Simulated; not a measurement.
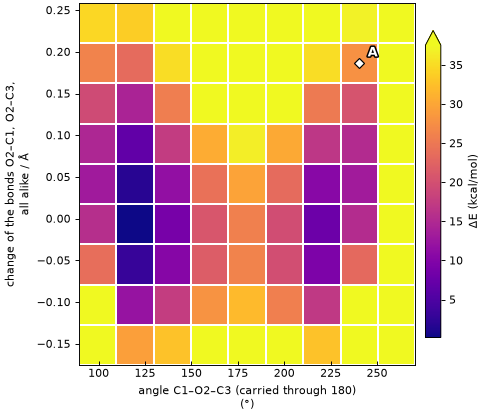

C2H4ClNO, SMILES COC(=N)Cl. 
- The first coordinate is: angle C1–O2–C3 (carried through 180); the second: change of the bonds O2–C1, O2–C3, all alike.
- Nothing is relaxed (all other coordinates rigid).
- Grid: 9 × 9 points.
- Points are written as (first, second).
- Energies: kcal/mol, counted from the relaxed molecule at the same level.
- Energies and slopes of some neighbouring points disagree (a jump in structure or state, or too coarse a mesh).
- Method: RKS CAM-B3LYP-D4/def2-SVP.

In the figure: one coloured cell a grid point, one colour for all values above the top of the scale, the point A.

Is A at rest? If not, where is it pushed?

A, at (240.5°, 0.186 Å), is not a stationary point. The computed force is 0.39 kcal/mol for each degree towards smaller values of the first coordinate and 173 kcal/mol for each Å towards smaller values of the second coordinate.

The run behind this (9 atoms in its input) needed 16 min of wall time on one thread of Intel Xeon at 2.5 GHz (Skylake/Cascade Lake). The host was shared with other jobs. The program was a development build.
